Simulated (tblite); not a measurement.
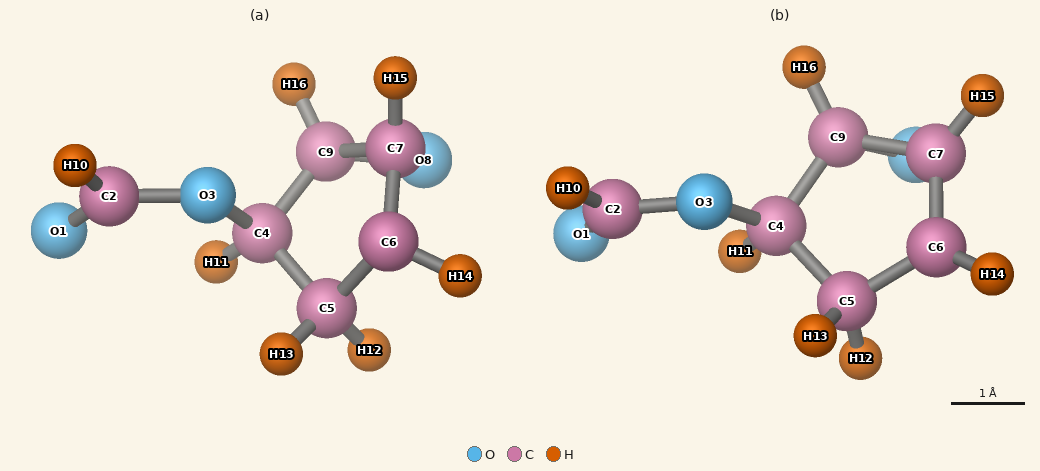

The structure of C6H7O3 (multiplicity 2) before (left) and after (right) a relaxation, at one scale.

A ball-and-stick model, seen at a tilt.

All numbers below come from tblite 0.8.0, GFN2-xTB geometry optimisation, gas phase. 

Summarise the run.

Answer. The energy falls by 151.1 kJ/mol in 79 geometry steps. The largest move after the best rigid fit is that of H15, 1.06 Å. Largest moves by element: H 1.06 Å, C 0.53 Å, O 0.53 Å. Some distances before and after: O1–C2 1.274 → 1.194 Å, C7–O8 1.374 → 1.431 Å, C7–C9 1.536 → 1.483 Å, C6–C7 1.492 → 1.443 Å. Among the angles between lasting bonds that change: C5–C6–H14 106.6° → 124.4°, C7–C6–H14 110.5° → 125.2°, C9–C7–H15 112.7° → 123.1°. Cost: 0.37 s on 1 thread of Arm Neoverse V2, on a shared host.
